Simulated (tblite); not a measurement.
**C₂H₁₂BN₃Si₂: geometry relaxation**

System: C₂H₁₂BN₃Si₂.
Method: GFN2-xTB geometry optimisation, gas phase (tblite 0.8.0).

It belongs to a series of runs on one base structure; here: H on B replaced by N(SiH3)2.

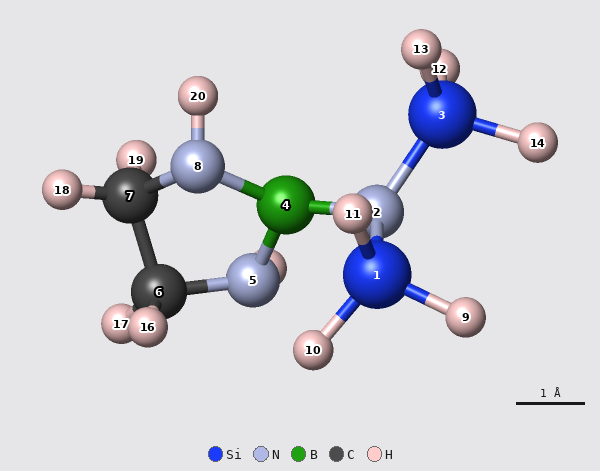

**Figure 1.** The starting structure (ball-and-stick view, seen at a tilt; atoms are numbered from 1 in the order of the input).

**Input**
```
{"job": {"kind": "relax", "xc": "GFN2-xTB", "basis": "xTB"}, "charge": 0, "multiplicity": 1}
Si    -1.805500     1.573900     0.143100
N     -1.305200     0.120200    -0.695300
Si    -2.432000    -1.211900    -0.746500
B      0.141400    -0.263400    -0.488500
N      1.235000     0.387200    -1.318700
C      2.329400     0.646000    -0.432600
C      2.272600    -0.571600     0.461500
N      0.864800    -0.566400     0.844100
H     -2.909000     2.271400    -0.557500
H     -0.695700     2.542500     0.166900
H     -2.222400     1.195200     1.514300
H     -1.929400    -2.364900    -1.518600
H     -2.884700    -1.661500     0.591700
H     -3.640700    -0.738500    -1.474000
H      1.493200    -0.174500    -2.149300
H      2.127500     1.521100     0.239500
H      3.302400     0.735300    -0.954300
H      2.907700    -0.483200     1.360000
H      2.529200    -1.440600    -0.155000
H      0.616500    -1.505600     1.224200
```

The first line tells a small driver script what to run in tblite; the rest is the geometry in Å.

Run on 1 CPU thread, shared host.

Launched with:
```bash
OMP_NUM_THREADS=1 python <driver script> task.json out
```

**The program's output**
```
step      E/eV     max force
  0    -651.20499    3.090
  1    -651.55077    1.933
  2    -651.77157    1.062
  3    -651.86881    1.086
  4    -651.96840    0.697
  5    -652.02596    0.714
  6    -652.08824    0.630
  7    -652.13783    0.634
  8    -652.17562    0.629
  9    -652.20598    0.440
 10    -652.23395    0.386
 11    -652.25946    0.327
 12    -652.28201    0.354
 13    -652.29697    0.418
 14    -652.30734    0.442
 15    -652.31644    0.265
 16    -652.32685    0.257
 17    -652.33925    0.289
 18    -652.35191    0.295
 19    -652.36965    0.387
 20    -652.39157    0.470
 21    -652.42176    0.662
 22    -652.45959    0.650
 23    -652.45190    2.061
 24    -652.52344    0.413
 25    -652.55584    0.386
 26    -652.58631    1.599
 27    -652.61398    0.364
 28    -652.62891    0.342
 29    -652.64685    1.147
 30    -652.66183    0.416
 31    -652.67440    0.174
 32    -652.68596    0.169
 33    -652.69047    0.172
 34    -652.69577    0.176
 35    -652.70198    0.158
 36    -652.70772    0.160
 37    -652.71225    0.144
 38    -652.71639    0.143
 39    -652.72037    0.172
 40    -652.72365    0.127
 41    -652.72565    0.102
 42    -652.72702    0.120
 43    -652.72902    0.154
 44    -652.73196    0.184
 45    -652.73602    0.205
 46    -652.74065    0.166
 47    -652.74489    0.158
 48    -652.74918    0.187
 49    -652.75358    0.249
 50    -652.75645    0.448
 51    -652.76123    0.130
 52    -652.76354    0.131
 53    -652.76643    0.122
 54    -652.76817    0.113
 55    -652.76987    0.088
 56    -652.77119    0.089
 57    -652.77272    0.131
 58    -652.77465    0.130
 59    -652.77708    0.117
 60    -652.77897    0.087
 61    -652.78092    0.110
 62    -652.78274    0.103
 63    -652.78395    0.063
 64    -652.78465    0.062
 65    -652.78514    0.065
 66    -652.78560    0.060
 67    -652.78612    0.060
 68    -652.78681    0.058
 69    -652.78744    0.076
 70    -652.78788    0.060
 71    -652.78814    0.034
 72    -652.78836    0.034
 73    -652.78868    0.039
 74    -652.78916    0.062
 75    -652.78971    0.051
 76    -652.79017    0.048
 77    -652.79053    0.056
 78    -652.79093    0.054
 79    -652.79153    0.060
 80    -652.79225    0.064
 81    -652.79286    0.054
 82    -652.79324    0.050
 83    -652.79361    0.052
 84    -652.79413    0.082
 85    -652.79482    0.090
 86    -652.79554    0.062
 87    -652.79618    0.057
 88    -652.79684    0.055
 89    -652.79769    0.076
 90    -652.79872    0.079
 91    -652.79966    0.078
 92    -652.80039    0.092
 93    -652.80103    0.059
 94    -652.80163    0.062
 95    -652.80221    0.062
 96    -652.80273    0.053
 97    -652.80314    0.058
 98    -652.80374    0.063
 99    -652.80474    0.092
100    -652.80629    0.103
101    -652.80797    0.119
102    -652.80966    0.133
103    -652.81140    0.117
104    -652.81317    0.128
105    -652.81489    0.204
106    -652.81725    0.126
107    -652.81983    0.078
108    -652.82096    0.077
109    -652.82160    0.077
110    -652.82214    0.071
111    -652.82285    0.070
112    -652.82356    0.051
113    -652.82388    0.082
114    -652.82416    0.033
115    -652.82432    0.026
116    -652.82453    0.035
117    -652.82472    0.041
118    -652.82499    0.043
119    -652.82537    0.046
120    -652.82566    0.050
121    -652.82598    0.054
122    -652.82634    0.056
123    -652.82669    0.049
124    -652.82698    0.033
125    -652.82731    0.034
126    -652.82763    0.042
127    -652.82787    0.038
128    -652.82809    0.032
129    -652.82829    0.022
130    -652.82845    0.024
131    -652.82867    0.029
132    -652.82885    0.028
133    -652.82896    0.018
134    -652.82902    0.017
135    -652.82907    0.014
136    -652.82912    0.016
137    -652.82918    0.019
138    -652.82925    0.019
139    -652.82935    0.023
140    -652.82947    0.022
141    -652.82956    0.016
142    -652.82963    0.017
143    -652.82970    0.024
144    -652.82981    0.030
145    -652.82998    0.031
146    -652.83021    0.031
147    -652.83042    0.026
148    -652.83058    0.025
149    -652.83072    0.030
150    -652.83089    0.038
151    -652.83107    0.046
152    -652.83128    0.039
153    -652.83150    0.043
154    -652.83166    0.028
155    -652.83175    0.021
156    -652.83185    0.025
157    -652.83191    0.015
158    -652.83196    0.017
159    -652.83200    0.016
160    -652.83204    0.020
161    -652.83207    0.016
162    -652.83212    0.020
163    -652.83220    0.024
164    -652.83226    0.020
165    -652.83230    0.015
166    -652.83233    0.014
167    -652.83236    0.011
168    -652.83239    0.013
169    -652.83241    0.016
170    -652.83245    0.019
171    -652.83250    0.021
172    -652.83257    0.018
173    -652.83266    0.024
174    -652.83276    0.023
175    -652.83285    0.018
176    -652.83294    0.027
177    -652.83302    0.034
178    -652.83314    0.036
179    -652.83338    0.030
180    -652.83365    0.034
181    -652.83401    0.042
182    -652.83443    0.048
183    -652.83449    0.093
184    -652.83516    0.036
185    -652.83553    0.037
186    -652.83588    0.100
187    -652.83642    0.051
188    -652.83681    0.050
189    -652.83473    0.230
190    -652.83789    0.044
191    -652.83843    0.037
192    -652.83536    0.282
193    -652.83934    0.040
194    -652.83986    0.041
195    -652.83588    0.315
196    -652.84083    0.048
197    -652.84143    0.053
198    -652.83883    0.298
199    -652.84278    0.058
200    -652.84351    0.053
201    -652.84082    0.274
202    -652.84494    0.044
203    -652.84557    0.042
204    -652.84597    0.136
205    -652.84695    0.048
206    -652.84735    0.040
207    -652.84840    0.096
208    -652.84909    0.039
209    -652.84971    0.040
210    -652.85056    0.048
211    -652.85083    0.063
212    -652.85121    0.043
213    -652.85154    0.048
214    -652.85201    0.062
215    -652.85250    0.070
216    -652.85294    0.053
217    -652.85341    0.047
218    -652.85384    0.047
219    -652.85418    0.044
220    -652.85451    0.050
221    -652.85477    0.027
222    -652.85501    0.024
223    -652.85517    0.026
224    -652.85523    0.019
225    -652.85531    0.016
226    -652.85535    0.017
227    -652.85540    0.014
228    -652.85544    0.011
229    -652.85547    0.011
230    -652.85549    0.009
```

**Trajectory as extended XYZ (Å, eV, eV/Å), 5 of the 231 frames kept, from step=0 to step=230**
```
20
Properties=species:S:1:pos:R:3:forces:R:3 step=0 energy=-651.20499
Si   -1.8055    1.5739    0.1431    0.1710   0.3430   0.0690
N    -1.3052    0.1202   -0.6953    1.2990  -1.4030   0.5330
Si   -2.4320   -1.2119   -0.7465   -0.6230   0.1670  -0.2920
B     0.1414   -0.2634   -0.4885    0.7890   2.4530   0.9910
N     1.2350    0.3872   -1.3187   -1.9100  -0.8510  -0.9540
C     2.3294    0.6460   -0.4326    0.9570  -0.0190   0.4790
C     2.2726   -0.5716    0.4615    0.4500   0.2370   1.0610
N     0.8648   -0.5664    0.8441   -1.4830  -1.9520  -1.8810
H    -2.9090    2.2714   -0.5575    0.1190  -0.4180   0.0050
H    -0.6957    2.5425    0.1669   -0.0540  -0.2520   0.0280
H    -2.2224    1.1952    1.5143    0.0300   0.1590  -0.1820
H    -1.9294   -2.3649   -1.5186    0.2090   0.1800   0.1710
H    -2.8847   -1.6615    0.5917    0.1710  -0.0110  -0.1630
H    -3.6407   -0.7385   -1.4740    0.3300   0.0060   0.1880
H     1.4932   -0.1745   -2.1493   -0.1600   0.8490   0.6110
H     2.1275    1.5211    0.2395    0.0660  -0.3680  -0.9360
H     3.3024    0.7353   -0.9543   -0.4920   0.2030   0.2180
H     2.9077   -0.4832    1.3600   -0.0990  -0.2390  -0.2840
H     2.5292   -1.4406   -0.1550    0.2450  -0.2990   0.2970
H     0.6165   -1.5056    1.2242   -0.0140   1.2150   0.0390
20
Properties=species:S:1:pos:R:3:forces:R:3 step=58 energy=-652.77465
Si   -2.0063    1.6542    0.0530   -0.0450  -0.0220  -0.0450
N    -1.2982    0.1237   -0.3549   -0.0170   0.0120   0.0080
Si   -2.2714   -1.2711   -0.6959    0.0430   0.0050  -0.0020
B     0.1417   -0.0113   -0.2170    0.0160   0.0220  -0.0510
N     1.1101    0.7791   -0.8731    0.0230  -0.0110  -0.0330
C     2.4566    0.3250   -0.6011    0.0030  -0.0520   0.0010
C     2.2802   -0.7474    0.4924    0.0090  -0.0220   0.0290
N     0.8473   -0.9367    0.5806    0.0400   0.0580  -0.0370
H    -3.1151    1.9187   -0.8714    0.0220  -0.0310   0.0070
H    -0.9875    2.6956   -0.0715    0.0180   0.0120   0.0110
H    -2.5160    1.6151    1.4321   -0.0130   0.0220   0.0180
H    -1.4738   -2.2452   -1.4451    0.0480   0.0320   0.0280
H    -2.7795   -1.8973    0.5327    0.0010  -0.0130   0.0580
H    -3.4082   -0.8312   -1.5091    0.0000   0.0350   0.0000
H     0.9858    1.4369   -1.6222    0.0050  -0.0240   0.0450
H     3.1042    1.1431   -0.2626   -0.0370   0.0390   0.0150
H     2.9196   -0.1202   -1.4896    0.0100   0.0240  -0.1270
H     2.7044   -0.4006    1.4444   -0.0480  -0.0220   0.0490
H     2.7853   -1.6843    0.2217    0.0030   0.0230   0.0070
H     0.5156   -1.5354    1.3116   -0.0830  -0.0870   0.0190
20
Properties=species:S:1:pos:R:3:forces:R:3 step=115 energy=-652.82432
Si   -2.0445    1.6945   -0.2181    0.0040  -0.0070   0.0180
N    -1.2708    0.1450   -0.3594   -0.0040  -0.0060  -0.0080
Si   -2.2662   -1.2812   -0.3672   -0.0020   0.0080  -0.0010
B     0.1638    0.0043   -0.2649   -0.0050   0.0030   0.0190
N     1.1504    0.9521   -0.6192   -0.0160  -0.0130   0.0140
C     2.4891    0.4301   -0.4495   -0.0050  -0.0020   0.0050
C     2.2822   -0.8978    0.3060   -0.0120   0.0000  -0.0030
N     0.8572   -1.1292    0.2187   -0.0090   0.0010  -0.0040
H    -3.0205    1.8295   -1.3058    0.0190   0.0020  -0.0100
H    -1.0452    2.7588   -0.2947    0.0080  -0.0050  -0.0100
H    -2.7407    1.7688    1.0751   -0.0050   0.0180  -0.0070
H    -1.5601   -2.3648   -1.0533    0.0170   0.0180   0.0070
H    -2.5994   -1.6878    1.0079    0.0040  -0.0170  -0.0070
H    -3.4970   -0.9439   -1.0863   -0.0010  -0.0070   0.0030
H     1.0545    1.8077   -1.1338   -0.0100   0.0040  -0.0060
H     3.1195    1.1225    0.1215    0.0080   0.0140   0.0030
H     2.9744    0.2544   -1.4205    0.0000   0.0050  -0.0080
H     2.6027   -0.8038    1.3545    0.0170  -0.0090  -0.0150
H     2.8540   -1.7151   -0.1505   -0.0060  -0.0040  -0.0010
H     0.4914   -1.9335    0.6943   -0.0020  -0.0020   0.0100
20
Properties=species:S:1:pos:R:3:forces:R:3 step=172 energy=-652.83257
Si   -2.0536    1.7118   -0.3571   -0.0020  -0.0040  -0.0010
N    -1.2807    0.1573   -0.2904    0.0010   0.0080   0.0000
Si   -2.2541   -1.2824   -0.2258    0.0030   0.0050   0.0170
B     0.1542    0.0167   -0.2092   -0.0030  -0.0040   0.0000
N     1.1391    0.9425   -0.6141   -0.0090   0.0040   0.0120
C     2.4810    0.4686   -0.3587   -0.0010   0.0050  -0.0050
C     2.2837   -0.9648    0.1808    0.0050   0.0160  -0.0030
N     0.8495   -1.1086    0.2846    0.0030  -0.0030  -0.0040
H    -2.8065    1.8175   -1.6135    0.0020   0.0060  -0.0010
H    -1.0491    2.7733   -0.2895    0.0100  -0.0030   0.0040
H    -2.9670    1.8401    0.7857   -0.0090   0.0000  -0.0040
H    -1.6069   -2.3337   -1.0145    0.0000  -0.0120  -0.0100
H    -2.4224   -1.7382    1.1630    0.0050  -0.0020   0.0040
H    -3.5613   -0.9533   -0.7937   -0.0150   0.0040  -0.0090
H     1.0385    1.8614   -1.0024    0.0000  -0.0020  -0.0050
H     2.9917    1.1028    0.3805    0.0010  -0.0080   0.0010
H     3.0853    0.4715   -1.2751    0.0040  -0.0100  -0.0010
H     2.7698   -1.0940    1.1568    0.0080  -0.0020  -0.0080
H     2.7094   -1.7083   -0.5090    0.0000   0.0090   0.0150
H     0.4940   -1.9694    0.6565   -0.0020  -0.0070   0.0000
20
Properties=species:S:1:pos:R:3:forces:R:3 step=230 energy=-652.85549
Si   -1.9742    1.7162   -0.5051   -0.0040   0.0000  -0.0010
N    -1.3131    0.1356   -0.2065   -0.0020   0.0000  -0.0040
Si   -2.2775   -1.2956    0.0109   -0.0040   0.0070   0.0000
B     0.1232   -0.0087   -0.1883    0.0000  -0.0080   0.0050
N     1.0808    0.9910   -0.4689   -0.0030  -0.0030   0.0030
C     2.4354    0.4886   -0.4059   -0.0030   0.0020  -0.0010
C     2.2796   -0.9545    0.1183    0.0030   0.0020   0.0000
N     0.8514   -1.1806    0.1158    0.0010  -0.0040   0.0030
H    -1.7206    2.1211   -1.8971    0.0000  -0.0030   0.0030
H    -1.3557    2.6906    0.4028   -0.0020  -0.0050   0.0050
H    -3.4139    1.6466   -0.2578    0.0070   0.0000  -0.0050
H    -1.9799   -2.2659   -1.0515    0.0030  -0.0020   0.0060
H    -1.9923   -1.9010    1.3208    0.0000   0.0050  -0.0030
H    -3.6832   -0.8972   -0.0512    0.0070   0.0030  -0.0030
H     0.9477    1.9205   -0.8214    0.0080   0.0040  -0.0020
H     3.0560    1.0937    0.2679   -0.0030   0.0020  -0.0020
H     2.9107    0.4973   -1.3976   -0.0050   0.0010   0.0030
H     2.6958   -1.0505    1.1316    0.0020   0.0000   0.0000
H     2.8006   -1.6741   -0.5265   -0.0050   0.0010  -0.0050
H     0.5242   -2.0623    0.4646    0.0000  -0.0010  -0.0010
```

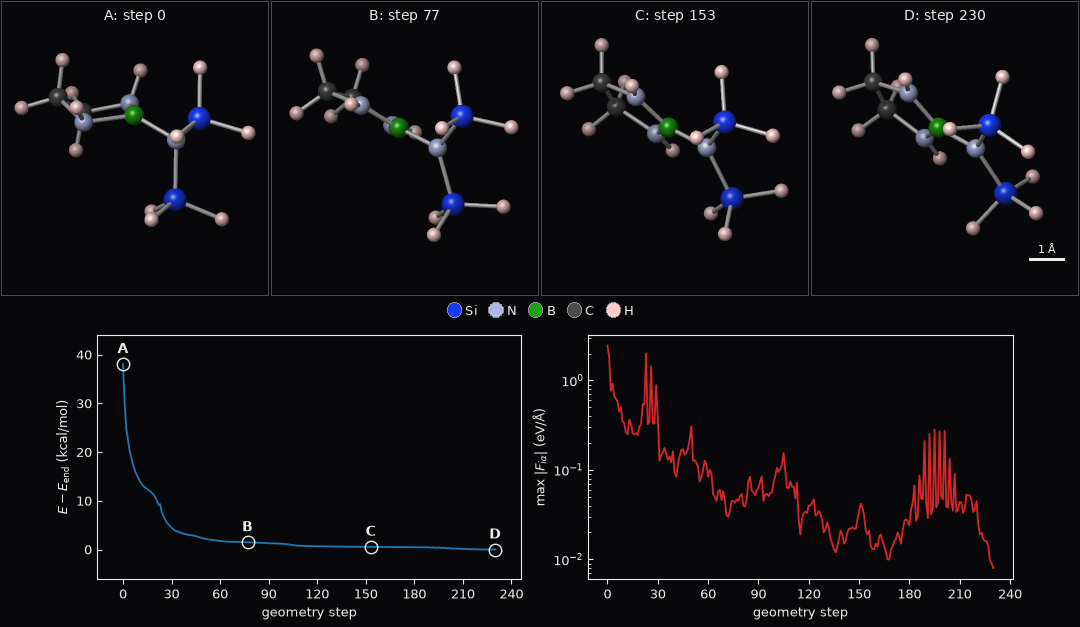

**Figure 2.** Frames of the relaxation (ball-and-stick view, seen at a tilt) above the curves, on which the letters mark them (steps are counted from 0).

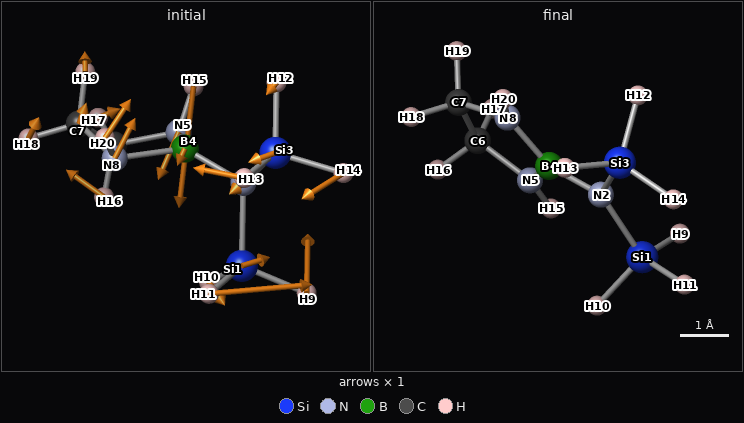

**Figure 3.** Before (left) and after (right) the relaxation, at one scale (ball-and-stick view, seen at a tilt). The orange arrows give the displacements, at true length. H15 moves most after the best rigid fit: 2.60 Å. Largest moves by element: H 2.60 Å, N 1.11 Å, Si 0.70 Å, C 0.48 Å, B 0.40 Å. Among the contacts that change: B4–N8 1.546 → 1.413 Å, B4–N5 1.519 → 1.412 Å, N2–B4 1.511 → 1.444 Å, N5–H15 1.035 → 1.003 Å. Among the angles that change: B4–N8–H20 112.3° → 129.5°, B4–N5–H15 112.7° → 129.5°, B4–N8–C7 103.1° → 112.3°. The energy falls by 38.1 kcal/mol in 230 geometry steps. The largest force component goes from 2.5 to 0.008 eV/Å. (Atoms are counted from 1 in the order of the input.)

**Results in brief**

| quantity | value |
| --- | --- |
| outcome | converged |
| total energy | −652.8555 eV |
| wall time | 3.5 s |
| peak memory | 0.18 GiB |

Hardware used: one thread of Arm Neoverse N1. The machine was shared with other jobs.
